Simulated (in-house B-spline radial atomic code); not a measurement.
System: the U⁷³⁺ ion, configuration [Ar] 3d1 (open shells shared over both j by 2j + 1). Level of theory: Dirac-Hartree-Fock, average of configuration, Fermi nucleus, basis-set limit. Computed with an in-house B-spline radial code.

```
Z = 92
electrons = 19.0
configuration = [Ar] 3d1
hamiltonian = dirac
method = hf
spin_polarised = False
nucleus = fermi
rms_radius = 5.8571
mass_number = 238
atomic_mass = 238.050786936
speed_of_light = 137.035999084
```

Wanted: the number of electrons inside radius r (solid) and the radial density 4πr²ρ (dashed).

The count levels off at 19 electrons. Half of them lie within 0.0739 bohr, 90 % within 0.179 bohr and 99 % within 0.258 bohr. The radial density has minima at 0.018 and 0.090 bohr, where the count stands at 2.1 and 10.7; these part the shells that the density resolves.

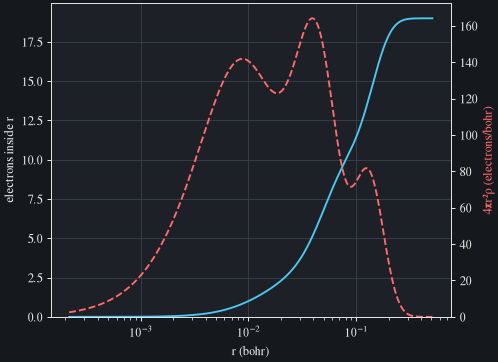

Cost: a run of the calculation behind this took 0.46 s of wall time on one thread (processor not recorded).
